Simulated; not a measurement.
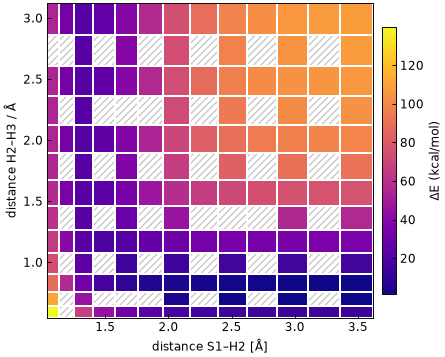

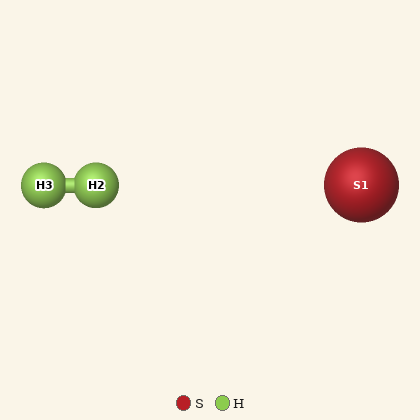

Energy landscape of the system S + H₂, spin multiplicity 3. Coordinates scanned: (1) distance S1–H2; (2) distance H2–H3. Nothing is relaxed (the angle S1–H2–H3 is fixed at 180 degrees). Grid: 13 × 13 points. At 41 points there is no value. Points are written as (first, second). All energies are given in kcal/mol relative to S far from the relaxed HH (each part in its own basis). In part of the range the unrestricted reference is strongly spin-contaminated. These are results of UKS B3LYP-D4/aug-cc-pVTZ, not measurements.

In the figure: one coloured cell a grid point, hatched blanks where no value was computed. The second picture is the structure at the lowest point.

What does the map say about the system?

Answer. The lowest grid point is at (3.488 Å, 0.687 Å), 1.3 kcal/mol from S far from the relaxed HH (each part in its own basis). It lies on the edge of the grid, but the force there points inwards, so the minimum lies inside the range. Some other grid points that lie below all their computed neighbours, which need not make them true minima: (2.982 Å, 0.687 Å) (0.15 kcal/mol higher); (2.505 Å, 0.687 Å) (0.7 kcal/mol higher). The highest grid point, (1.088 Å, 0.592 Å), lies 139 kcal/mol above the lowest.

Grid values (kcal/mol):

```tsv
distance H2–H3 ↓, distance S1–H2 →	1.088	1.183	1.322	1.484	1.663	1.857	2.063	2.279	2.505	2.739	2.982	3.231	3.488
2.992	55	33	22	26	40	57	75	89	98	103	106	107	108
2.735	–	–	22	–	39	–	74	–	97	–	105	–	108
2.486	55	33	22	26	39	56	74	87	96	101	104	105	106
2.243	55	–	22	–	–	–	72	–	94	–	101	–	104
2.009	55	33	22	26	38	54	70	82	90	95	97	98	99
1.783	56	–	22	–	37	–	66	–	83	–	90	–	91
1.567	58	35	22	24	34	47	58	66	71	75	76	76	77
1.361	60	–	23	–	29	–	46	–	–	–	55	–	56
1.167	65	40	23	19	22	27	31	33	34	34	34	34	35
0.988	74	–	25	–	14	–	15	–	15	–	15	–	15
0.826	88	57	31	17	10	6	4	3	3	2	2	2	2
0.687	112	–	46	–	–	–	5	–	2	–	1	–	1
0.592	140	–	67	45	31	23	18	15	14	14	13	13	13
```

The input of one point:

```yaml
crystal:
  periodic: [false, false, false]
  atoms:
    - { symbol: S, position_ang: [-3.488, 0.0, 0.0] }
    - { symbol: H, position_ang: [0.0, 0.0, 0.0] }
    - { symbol: H, position_ang: [0.687, 0.0, 0.0] }
magnetization:
  spin_polarized: true
  initial_magnetization: 2
basis:
  gaussian: { orbitals: aug-cc-pVTZ }
hamiltonian:
  xc: { name: B3LYP }
  dispersion: d4
output:
  forces: true
```

Time for the 128 points that were run: 14 min on 1 thread of Arm Neoverse V2, on a shared host.
